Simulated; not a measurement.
# Electron bands of 1T-SbSI bilayer

1T-SbSI bilayer; a = 4.022 Å in the plane. The bands below were calculated with the PBE functional (a plane-wave cutoff of 420 eV and 12 × 12 × 1 k-points). Zero is the top of the valence band.

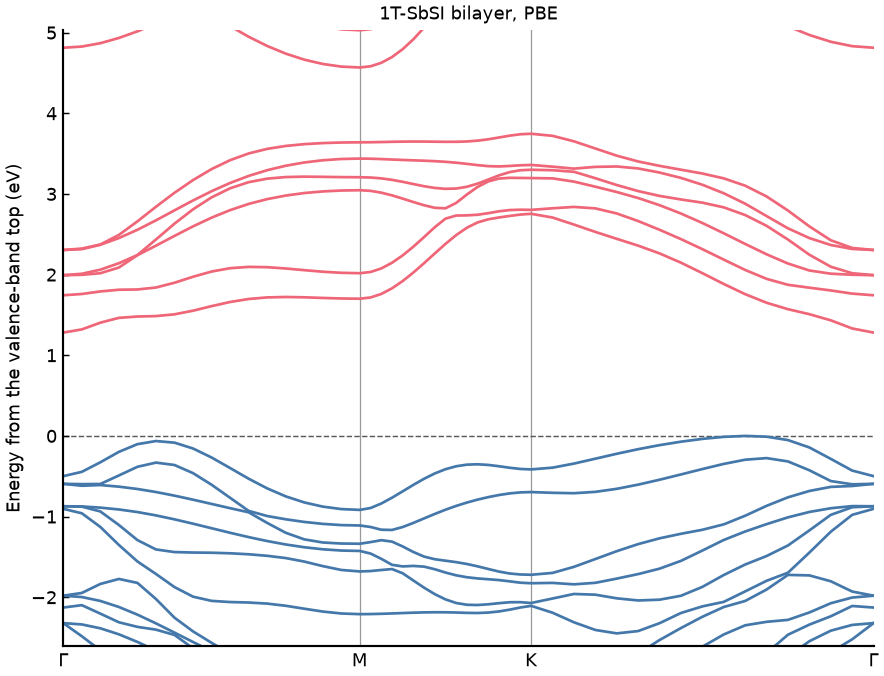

Along this path the valence-band top lies between Γ and K (about 37 % of the way from Γ) and the conduction-band bottom at Γ. That makes an indirect gap of 1.28 eV. Vertical transitions start at 1.55 eV, between Γ and M (about 31 % of the way from Γ). Gaps from PBE tend to fall short of measured ones, often by a third or more. Spin–orbit coupling is left out.

| point | highest filled (eV) | lowest empty (eV) | difference (eV) |
| --- | --- | --- | --- |
| Γ | −0.50 | 1.28 | 1.78 |
| M | −0.92 | 1.70 | 2.62 |
| K | −0.42 | 2.75 | 3.17 |

Measured cost: 30 s on 4 threads of Intel Xeon Platinum 8259CL at 2.50GHz (Skylake/Cascade Lake), shared host (SCF, bands and DOS, PBE-D3(BJ), SbSI, 6 atoms, k-mesh 12×12×1, cutoff 420 eV).
